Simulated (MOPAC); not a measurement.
**Run report: C₂H₆B, frequency calculation (part 1 of 2)**

C₂H₆B, multiplicity 2, SMILES [CH2]BC, computed with MNDOD, unrestricted (MOPAC 23.2.5).

The geometry was optimised with MNDOD.

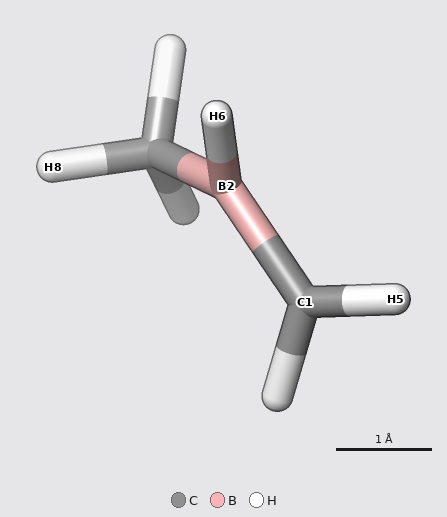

The structure (stick view, seen at a tilt; atoms are numbered from 1 in the order of the input). Bond lengths as drawn: B–C 1.49 to 1.54 Å, B–H 1.17 Å and C–H 1.09 to 1.11 Å.

### The input (calc.mop)
```
FORCE DOUBLET UHF THERMO(298,398,100) MNDOD AUX(PRECISION=6) T=10M THREADS=1
C2H6B charge 0

C -0.808724 1 0.722431 1 -1.034872 1
B 0.192725 1 0.513293 1 0.054287 1
C 0.499871 1 -0.837206 1 0.735425 1
H -0.940567 1 0.034091 1 -1.865657 1
H -1.458257 1 1.593941 1 -1.057866 1
H 0.798261 1 1.447900 1 0.404279 1
H -0.236180 1 -1.639005 1 0.526134 1
H 1.494472 1 -1.180261 1 0.370478 1
H 0.563347 1 -0.713992 1 1.837129 1
```

Run on 1 thread of AMD EPYC (Zen 3), 16 GiB of memory available, shared host.

Command:
```bash
mopac calc.mop
```

### Output
```
MOPAC v23.2.5
MNDOD CALCULATION RESULTS

 *  MNDOD      - The MNDOD Hamiltonian to be used
 *  DOUBLET    - SPIN STATE DEFINED AS A DOUBLET
 *  UHF        - UNRESTRICTED HARTREE-FOCK CALCULATION
 *  FORCE      - FORCE CALCULATION SPECIFIED
 *  THREADS=1  - MULTI-THREADING NOT USED
 *  AUX        - OUTPUT AUXILIARY INFORMATION
 *  THERMO     - THERMODYNAMIC QUANTITIES TO BE CALCULATED
FORCE DOUBLET UHF THERMO(298,398,100) MNDOD AUX(PRECISION=6) T=10M THREADS=1
 C2H6B charge 0

   ATOM   CHEMICAL          X               Y               Z
  NUMBER   SYMBOL      (ANGSTROMS)     (ANGSTROMS)     (ANGSTROMS)

     1       C         -0.80872400  *   0.72243100  *  -1.03487200  *
     2       B          0.19272500  *   0.51329300  *   0.05428700  *
     3       C          0.49987100  *  -0.83720600  *   0.73542500  *
     4       H         -0.94056700  *   0.03409100  *  -1.86565700  *
     5       H         -1.45825700  *   1.59394100  *  -1.05786600  *
     6       H          0.79826100  *   1.44790000  *   0.40427900  *
     7       H         -0.23618000  *  -1.63900500  *   0.52613400  *
     8       H          1.49447200  *  -1.18026100  *   0.37047800  *
     9       H          0.56334700  *  -0.71399200  *   1.83712900  *

          CARTESIAN COORDINATES

    NO.       ATOM           X           Y           Z

     1         C         -0.8087      0.7224     -1.0349
     2         B          0.1927      0.5133      0.0543
     3         C          0.4999     -0.8372      0.7354
     4         H         -0.9406      0.0341     -1.8657
     5         H         -1.4583      1.5939     -1.0579
     6         H          0.7983      1.4479      0.4043
     7         H         -0.2362     -1.6390      0.5261
     8         H          1.4945     -1.1803      0.3705
     9         H          0.5633     -0.7140      1.8371

           Empirical Formula: C2 H6 B  =     9 atoms

      MOLECULAR POINT GROUP   :   C1

 DOUBLET STATE CALCULATION

          UHF CALCULATION, NO. OF ALPHA ELECTRONS =    9
                           NO. OF BETA  ELECTRONS =    8

          HEAT OF FORMATION =       2.853321 KCALS/MOLE

          CARTESIAN COORDINATE DERIVATIVES

   NUMBER  ATOM         X            Y            Z

     1       C     -0.030252     0.000231     0.035357
     2       B     -0.000019    -0.018753    -0.002326
     3       C      0.011619     0.066327     0.025259
     4       H      0.027531    -0.025640    -0.024987
     5       H     -0.009865     0.033889    -0.006599
     6       H      0.018011    -0.015832     0.005682
     7       H      0.033879    -0.049452     0.014109
     8       H     -0.035880     0.005004    -0.068349
     9       H     -0.015026     0.004227     0.021854

 DIPOLE           X         Y         Z       TOTAL
 POINT-CHG.    -0.196     0.343     0.058     0.399
 HYBRID        -0.191     0.037     0.025     0.196
 SUM           -0.387     0.380     0.084     0.549

          GRADIENT NORM =   0.14876

          MOLECULAR WEIGHT =   40.88

          ROTATIONAL CONSTANTS IN CM(-1)

          A =    1.43616135   B =    0.27022867   C =    0.24240640

           PRINCIPAL MOMENTS OF INERTIA IN UNITS OF 10**(-40)*GRAM-CM**2

          A =       19.4922   B =      103.5937   C =      115.4837

          ORIENTATION OF MOLECULE IN FORCE CALCULATION

    NO.       ATOM         X         Y         Z

     1          C      -1.3119   -0.4603   -0.0017
     2          B       0.1824   -0.4603   -0.0017
     3          C       1.0737    0.7997   -0.0017
     4          H      -1.9094    0.2189    0.6008
     5          H      -1.8859   -1.1591   -0.6051
     6          H       0.7125   -1.5002    0.0135
     7          H       0.5401    1.7440   -0.2298
     8          H       1.5223    0.8953    1.0131
     9          H       1.9020    0.6928   -0.7334

    FIRST DERIVATIVES WILL BE USED IN THE CALCULATION OF SECOND DERIVATIVES

          ESTIMATED TIME TO COMPLETE CALCULATION =        0.42 SECONDS

    FOR POINT-GROUP C1   THERE ARE   1 UNIQUE SYMMETRY FUNCTIONS.

 STEP:   1 TIME =     0.01 SECS, INTEGRAL =      0.01 TIME LEFT:    599.98
 STEP:   2 TIME =     0.00 SECS, INTEGRAL =      0.01 TIME LEFT:    599.98
 STEP:   3 TIME =     0.00 SECS, INTEGRAL =      0.01 TIME LEFT:    599.98
 STEP:   4 TIME =     0.01 SECS, INTEGRAL =      0.02 TIME LEFT:    599.98
 STEP:   5 TIME =     0.00 SECS, INTEGRAL =      0.02 TIME LEFT:    599.98
 STEP:   6 TIME =     0.00 SECS, INTEGRAL =      0.02 TIME LEFT:    599.98
 STEP:   7 TIME =     0.01 SECS, INTEGRAL =      0.02 TIME LEFT:    599.97
 STEP:   8 TIME =     0.00 SECS, INTEGRAL =      0.02 TIME LEFT:    599.97
 STEP:   9 TIME =     0.01 SECS, INTEGRAL =      0.03 TIME LEFT:    599.96
 STEP:  10 TIME =     0.00 SECS, INTEGRAL =      0.03 TIME LEFT:    599.96
 STEP:  11 TIME =     0.01 SECS, INTEGRAL =      0.04 TIME LEFT:    599.95
 STEP:  12 TIME =     0.00 SECS, INTEGRAL =      0.04 TIME LEFT:    599.95
 STEP:  13 TIME =     0.00 SECS, INTEGRAL =      0.04 TIME LEFT:    599.95
 STEP:  14 TIME =     0.00 SECS, INTEGRAL =      0.04 TIME LEFT:    599.95
 STEP:  15 TIME =     0.00 SECS, INTEGRAL =      0.04 TIME LEFT:    599.95
 STEP:  16 TIME =     0.01 SECS, INTEGRAL =      0.05 TIME LEFT:    599.95
 STEP:  17 TIME =     0.00 SECS, INTEGRAL =      0.05 TIME LEFT:    599.95
 STEP:  18 TIME =     0.01 SECS, INTEGRAL =      0.05 TIME LEFT:    599.94
 STEP:  19 TIME =     0.00 SECS, INTEGRAL =      0.05 TIME LEFT:    599.94
 STEP:  20 TIME =     0.01 SECS, INTEGRAL =      0.06 TIME LEFT:    599.93
 STEP:  21 TIME =     0.00 SECS, INTEGRAL =      0.06 TIME LEFT:    599.93
 STEP:  22 TIME =     0.01 SECS, INTEGRAL =      0.07 TIME LEFT:    599.92
 STEP:  23 TIME =     0.00 SECS, INTEGRAL =      0.07 TIME LEFT:    599.92
 STEP:  24 TIME =     0.01 SECS, INTEGRAL =      0.08 TIME LEFT:    599.91
 STEP:  25 TIME =     0.00 SECS, INTEGRAL =      0.08 TIME LEFT:    599.91
 STEP:  26 TIME =     0.00 SECS, INTEGRAL =      0.08 TIME LEFT:    599.91
 STEP:  27 TIME =     0.00 SECS, INTEGRAL =      0.08 TIME LEFT:    599.91

(To convert to Hartree/Bohr^2, multiply by (10^(-21) x N x a0^2)/(4.184 x 627.51) =  0.0642)

           FORCE MATRIX IN MILLIDYNES/ANGSTROM

                  C  1       B  2       C  3       H  4       H  5       H  6
 ------------------------------------------------------------------------------
     C    1  13.371978
     B    2   5.040354  12.396501
     C    3   0.496987   4.383638  14.560822
     H    4   5.830038   0.504217   0.029994   6.451163
     H    5   5.825645   0.522283   0.069300   0.580896   6.449801
     H    6   0.482179   4.396242   0.456700   0.065009   0.022796   4.747413
     H    7   0.024257   0.516522   5.271211   0.007460   0.001927   0.065597
     H    8   0.067437   0.528886   5.126120   0.009018   0.007626   0.033351
     H    9   0.079663   0.528876   5.218866   0.006299   0.018254   0.016712

                  H  7       H  8       H  9
 ------------------------------------------
     H    7   6.104049
     H    8   0.589139   5.976396
     H    9   0.590407   0.593350   6.059919

          HEAT OF FORMATION =       2.853321 KCALS/MOLE

          ZERO POINT ENERGY      48.424 KCAL/MOL

           NORMAL COORDINATE ANALYSIS (Total motion = 1 Angstrom)

   Root No.       1         2         3         4         5         6         7         8

                 1 A       2 A       3 A       4 A       5 A       6 A       7 A       8 A

                  74.0     233.4     375.0     672.8     749.4     860.3     892.4    1048.6

           1   -0.0018   -0.0008   -0.0413    0.0004   -0.0105    0.0019   -0.0506   -0.0264
           2   -0.0017   -0.0005   -0.0504   -0.0084   -0.0159   -0.0420   -0.0355    0.0047
           3   -0.0252    0.0079    0.0051   -0.0165   -0.0384    0.0225    0.0161   -0.0387
           4   -0.0020    0.0028   -0.0392   -0.0021   -0.0030   -0.0030    0.0013    0.0112
           5    0.0028   -0.0007    0.0751    0.0064   -0.0012    0.0034   -0.0205   -0.0199
           6    0.0382   -0.0357   -0.0071   -0.0251   -0.0016    0.0021   -0.0051    0.0868
           7    0.0011   -0.0005    0.0616   -0.0016    0.0090   -0.0172    0.0620    0.0092
           8    0.0007    0.0006    0.0063    0.0044    0.0122    0.0152    0.0198    0.0143
           9   -0.0025    0.0172   -0.0005   -0.0136    0.0363   -0.0020   -0.0035   -0.0393
          10   -0.0291    0.0100   -0.1287    0.1217    0.1548    0.0807   -0.0093    0.0324
          11    0.0202    0.2241   -0.1370   -0.0135    0.0044    0.1600    0.0879   -0.0325
          12   -0.0772   -0.2328    0.0127    0.1174    0.1159   -0.1208   -0.0792    0.0683
          13    0.0260   -0.0274    0.0512   -0.1133   -0.1819   -0.0807   -0.1108   -0.1024
          14   -0.0276   -0.2203   -0.1369    0.0029   -0.0048    0.1581    0.1010   -0.0265
          15   -0.0217    0.2866    0.0144    0.0880    0.1244   -0.1239   -0.0808    0.0764
          16    0.0007    0.0051   -0.0377    0.0130    0.0152    0.1079   -0.0366    0.1069
          17    0.0049    0.0006    0.0702    0.0179    0.0075    0.0598   -0.0383    0.0245
          18    0.1074   -0.0833   -0.0138    0.2716   -0.0337   -0.0242    0.0407   -0.2358
          19   -0.0313    0.0017    0.1711    0.0430    0.0029    0.1407   -0.1210    0.0527
          20    0.0289    0.0116    0.0636    0.0463   -0.0160    0.0974   -0.0723    0.0530
          21    0.1913    0.0580   -0.0099    0.0677   -0.0732   -0.0022    0.0135    0.0368
          22    0.2176   -0.0160    0.0599   -0.0784    0.1302   -0.0062    0.0343   -0.0755
          23   -0.0918   -0.0505   -0.0474   -0.1430    0.1917   -0.0682    0.1034   -0.1217
          24   -0.0912    0.0301    0.0059    0.0421   -0.0469    0.0040   -0.0034    0.0229
          25   -0.1546    0.0117    0.0621    0.0501   -0.0704   -0.0271    0.0932    0.0714
          26    0.0481    0.0411   -0.0925    0.0689   -0.1261   -0.1233    0.2243    0.0905
          27   -0.1881    0.0257    0.0128    0.0410   -0.0447    0.0003    0.0141    0.0299

   Root No.       9        10        11        12        13        14        15        16

                 9 A      10 A      11 A      12 A      13 A      14 A      15 A      16 A

                1118.1    1157.1    1366.5    1402.0    1423.3    1441.5    1500.2    2923.0

           1    0.0427   -0.0518   -0.0029    0.0200    0.0270    0.0341   -0.0672   -0.0010
           2   -0.0295    0.0291   -0.0044   -0.0015   -0.0004    0.0010   -0.0086    0.0001
           3   -0.0096    0.0073    0.0000    0.0000    0.0002   -0.0002   -0.0003    0.0006
           4   -0.0344    0.0284    0.0565    0.0125   -0.0095   -0.0282    0.1088    0.0367
           5    0.1002    0.0024    0.0239    0.0113    0.0047   -0.0050    0.0504   -0.0712
           6    0.0285   -0.0274    0.0001    0.0008    0.0001    0.0008    0.0022    0.0010
           7   -0.0020    0.0001    0.0110   -0.0405   -0.0012   -0.0030   -0.0466   -0.0002
           8   -0.0690   -0.0404    0.0086   -0.0033   -0.0376   -0.0226   -0.0565    0.0015
           9   -0.0081    0.0124    0.0046   -0.0061   -0.0246    0.0281    0.0043    0.0000
          10    0.1586   -0.1191   -0.1541   -0.1239   -0.1047   -0.0921    0.0818    0.0042
          11    0.0786   -0.0372   -0.0718   -0.0680   -0.0626   -0.0607    0.0712   -0.0082
          12   -0.0052    0.0084   -0.0623   -0.0568   -0.0506   -0.0468    0.0490   -0.0035
          13   -0.0271    0.0027   -0.1734   -0.1333   -0.1088   -0.0915    0.0544   -0.0019
          14    0.0455   -0.0176    0.0804    0.0705    0.0609    0.0538   -0.0454   -0.0063
          15   -0.0175    0.0065    0.0563    0.0533    0.0492    0.0484   -0.0573   -0.0037
          16   -0.0092    0.4799   -0.0675   -0.0285    0.0114    0.0258   -0.1175   -0.3979
          17    0.1123    0.2352   -0.0403   -0.0084    0.0164    0.0238   -0.0658    0.7762
          18   -0.0785    0.0767    0.0033    0.0024    0.0023    0.0022   -0.0040   -0.0106
          19   -0.2050   -0.0789   -0.0913   -0.0184    0.0892    0.1867    0.1638    0.0097
          20   -0.1724   -0.0898   -0.0604   -0.0076    0.1023    0.0369    0.0676   -0.0123
          21   -0.0034   -0.0203   -0.0263   -0.0271    0.2784   -0.2313   -0.0251    0.0034
          22   -0.0464    0.0309   -0.1189    0.2466   -0.1106   -0.0055    0.0203    0.0002
          23   -0.0344    0.0277   -0.0976   -0.0584    0.2825   -0.0104    0.0799   -0.0012
          24    0.0110   -0.0096    0.0667   -0.1164    0.0070    0.0157   -0.0277    0.0023
          25    0.0133   -0.0050   -0.0978    0.1672    0.0173   -0.0909   -0.0136    0.0054
          26    0.0699   -0.0089   -0.1174    0.0080    0.0027    0.2673    0.1275   -0.0036
          27   -0.0015   -0.0029   -0.0940    0.2085    0.0046   -0.1287   -0.0062   -0.0061

   Root No.      17        18        19        20        21

                17 A      18 A      19 A      20 A      21 A

                3241.7    3261.1    3328.3    3394.7    3412.5

           1    0.0000   -0.0003    0.0000    0.0002    0.0402
           2    0.0000    0.0001    0.0000   -0.0468   -0.0002
           3   -0.0000    0.0001    0.0001   -0.0410   -0.0007
           4   -0.0009    0.0023   -0.0013    0.0001    0.0009
           5   -0.0006   -0.0010   -0.0021   -0.0022   -0.0001
           6   -0.0020   -0.0003    0.0001   -0.0011   -0.0000
           7   -0.0073    0.0423   -0.0109    0.0003   -0.0000
           8    0.0040   -0.0302   -0.0229   -0.0000   -0.0001
           9   -0.0531   -0.0085    0.0054   -0.0001   -0.0001
          10    0.0002    0.0006    0.0006   -0.2614   -0.2544
          11   -0.0003   -0.0013   -0.0009    0.2768    0.3093
          12   -0.0002   -0.0008   -0.0006    0.2460    0.2749
          13   -0.0003   -0.0012   -0.0002    0.2604   -0.2349
          14   -0.0003   -0.0013   -0.0000    0.2960   -0.3072
          15   -0.0004   -0.0010   -0.0002    0.2557   -0.2665
          16    0.0004   -0.0040   -0.0015   -0.0036    0.0000
          17   -0.0015    0.0097    0.0019    0.0062    0.0017
          18    0.0000    0.0001    0.0001   -0.0006    0.0007
          19    0.0659   -0.1915   -0.1962   -0.0008   -0.0002
          20   -0.1207    0.3549    0.3235    0.0023    0.0005
          21    0.0058   -0.0933   -0.0790   -0.0006   -0.0001
          22    0.2306   -0.0193    0.0970    0.0004   -0.0000
          23    0.0552   -0.0213    0.0124    0.0000   -0.0002
          24    0.4990   -0.0888    0.2314    0.0006    0.0004
          25   -0.2003   -0.3098    0.2440   -0.0010    0.0005
          26    0.0255    0.0287   -0.0424    0.0000    0.0001
          27    0.1496    0.2867   -0.2179    0.0008   -0.0004

           MASS-WEIGHTED COORDINATE ANALYSIS (NORMAL COORDINATES)

   Root No.       1         2         3         4         5         6         7         8

                 1 A       2 A       3 A       4 A       5 A       6 A       7 A       8 A

                  74.0     233.4     375.0     672.8     749.4     860.3     892.4    1048.6

           1   -0.0133   -0.0056   -0.2647    0.0032   -0.0788    0.0149   -0.3544   -0.1760
           2   -0.0130   -0.0033   -0.3232   -0.0676   -0.1194   -0.3303   -0.2486    0.0310
           3   -0.1907    0.0522    0.0324   -0.1329   -0.2876    0.1764    0.1127   -0.2582
           4   -0.0143    0.0179   -0.2384   -0.0159   -0.0215   -0.0227    0.0086    0.0707
           5    0.0199   -0.0043    0.4573    0.0487   -0.0084    0.0253   -0.1361   -0.1256
           6    0.2744   -0.2245   -0.0433   -0.1917   -0.0115    0.0160   -0.0338    0.5490
           7    0.0082   -0.0030    0.3950   -0.0126    0.0672   -0.1353    0.4346    0.0611
           8    0.0051    0.0037    0.0401    0.0353    0.0917    0.1192    0.1390    0.0953
           9   -0.0192    0.1139   -0.0033   -0.1100    0.2722   -0.0156   -0.0248   -0.2618
          10   -0.0637    0.0191   -0.2393    0.2844    0.3360    0.1838   -0.0190    0.0626
          11    0.0443    0.4308   -0.2546   -0.0315    0.0095    0.3642    0.1784   -0.0628
          12   -0.1691   -0.4476    0.0237    0.2742    0.2515   -0.2751   -0.1607    0.1318
          13    0.0570   -0.0528    0.0952   -0.2646   -0.3947   -0.1838   -0.2249   -0.1977
          14   -0.0606   -0.4234   -0.2544    0.0067   -0.0104    0.3598    0.2051   -0.0512
          15   -0.0475    0.5510    0.0267    0.2056    0.2700   -0.2820   -0.1641    0.1476
          16    0.0015    0.0099   -0.0700    0.0305    0.0329    0.2455   -0.0743    0.2063
          17    0.0108    0.0011    0.1305    0.0417    0.0164    0.1360   -0.0778    0.0473
          18    0.2353   -0.1601   -0.0257    0.6345   -0.0731   -0.0552    0.0827   -0.4552
          19   -0.0686    0.0032    0.3181    0.1004    0.0063    0.3202   -0.2456    0.1018
          20    0.0632    0.0224    0.1183    0.1082   -0.0346    0.2216   -0.1466    0.1024
          21    0.4190    0.1115   -0.0185    0.1581   -0.1588   -0.0051    0.0274    0.0711
          22    0.4767   -0.0307    0.1113   -0.1830    0.2826   -0.0142    0.0696   -0.1458
          23   -0.2012   -0.0970   -0.0882   -0.3339    0.4161   -0.1552    0.2100   -0.2349
          24   -0.1997    0.0578    0.0109    0.0983   -0.1018    0.0090   -0.0068    0.0443
          25   -0.3386    0.0224    0.1154    0.1170   -0.1527   -0.0617    0.1891    0.1378
          26    0.1055    0.0790   -0.1719    0.1609   -0.2735   -0.2807    0.4553    0.1747
          27   -0.4122    0.0494    0.0239    0.0957   -0.0969    0.0007    0.0286    0.0577

   Root No.       9        10        11        12        13        14        15        16

                 9 A      10 A      11 A      12 A      13 A      14 A      15 A      16 A

                1118.1    1157.1    1366.5    1402.0    1423.3    1441.5    1500.2    2923.0
```

Time and hardware: the MOPAC run behind this (9 atoms in its input) took 0.16 s of wall time on one thread of AMD EPYC 7R43 (Zen 3). The machine was shared, so the time is rough.
